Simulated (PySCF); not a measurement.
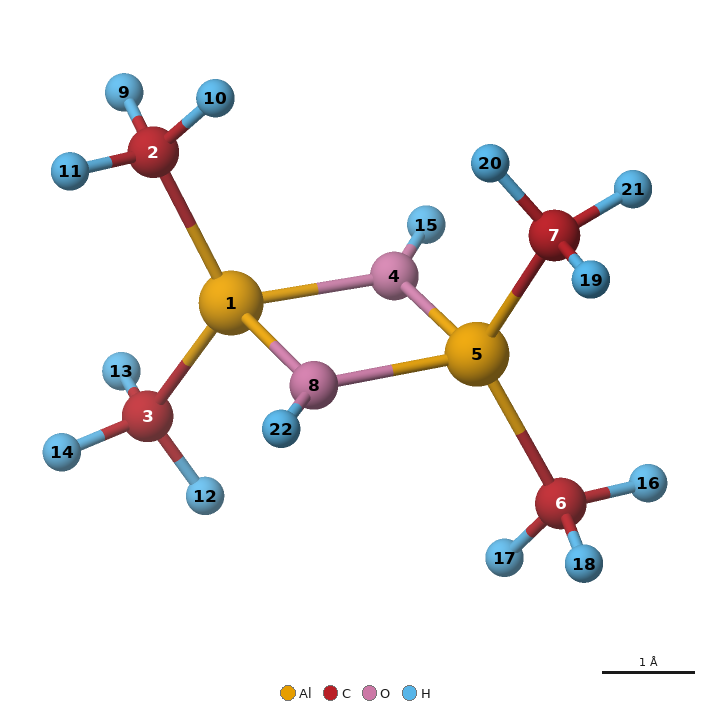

The atoms are numbered. The computed structure is the end point of a PBE0-D3(BJ)/def2-SVP optimisation. No frequency run is at hand to confirm it as a minimum.

What are the angles Al1–C2–H11, Al1–C3–H13, Al1–C3–H14, Al1–O4–H15, Al1–O8–H22, C2–Al1–O4, C3–Al1–O4, C3–Al1–O8, O4–Al5–O8, Al5–O4–H15, Al5–C6–H18, Al5–O8–H22?

| angle | degrees |
| --- | --- |
| Al1–C2–H11 | 111.9 |
| Al1–C3–H13 | 111.7 |
| Al1–C3–H14 | 112.0 |
| Al1–O4–H15 | 129.2 |
| Al1–O8–H22 | 129.3 |
| C2–Al1–O4 | 111.5 |
| C3–Al1–O4 | 112.1 |
| C3–Al1–O8 | 112.1 |
| O4–Al5–O8 | 79.3 |
| Al5–O4–H15 | 129.3 |
| Al5–C6–H18 | 111.8 |
| Al5–O8–H22 | 129.9 |

Run time: the PBE0-D3(BJ)/def2-SVP geometry optimisation behind this (22 atoms in its input) took 78 s of wall time on 2 threads of Intel Xeon at 2.6 GHz, with a peak memory of 0.89 GiB. The host was shared, so the time is rough.
